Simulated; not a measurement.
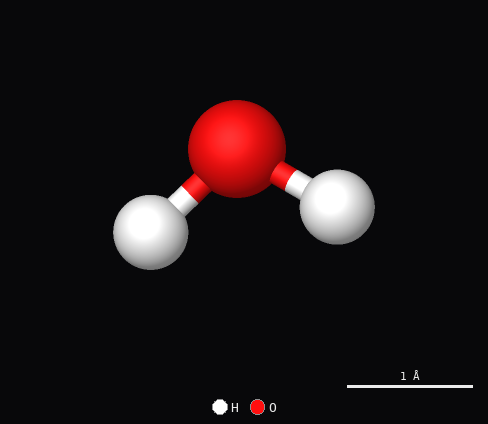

Rendered structure (ball-and-stick style).

Computed geometry: PBE0-D4/def2-TZVP optimisation.

Q: Give the formula.

A: H₂O, 3 atoms: 2 hydrogen and 1 oxygen.

Q: Give the symmetry (Schoenflies symbol).

A: C2v.

Timing: the PBE0-D4/def2-TZVP relaxation behind this (3 atoms in its input) took 0.6 s on 4 threads of Arm Neoverse V2. The host was shared, and the program was a development build.
